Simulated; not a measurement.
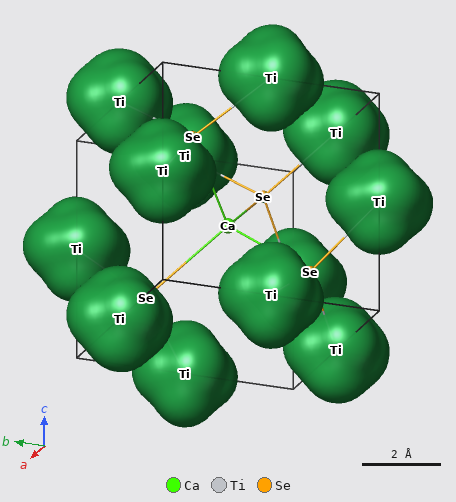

*CaTi3Se4. Isosurface of the magnetisation density (up minus down) at +0.04 e/Å³ (green), seen at an oblique angle. Sticks mark near contacts.*

Space group P-43m; a structure generated by program, which may or may not match a known phase; spin-polarised.

All numbers below come from DFT PBE, scalar-relativistic, plane waves, PAW.

Which atoms carry the moments, and with what signs?

The largest spin moments sit on Ti: +1.4 μB (×3) in one cell of 8 atoms, with smaller moments on other sites: Ca (up to +0.06 μB): parallel main moments (a ferromagnetic arrangement) in this solution. The cell of the calculation (8 atoms) carries 6.0 μB of net spin moment.

Cost: the PBE cell relaxation behind this (8 atoms in its input) took 11 min of wall time on one thread of Arm Neoverse N1, with a peak memory of 0.86 GiB. The host was shared, so the time is rough. The program was a development build.
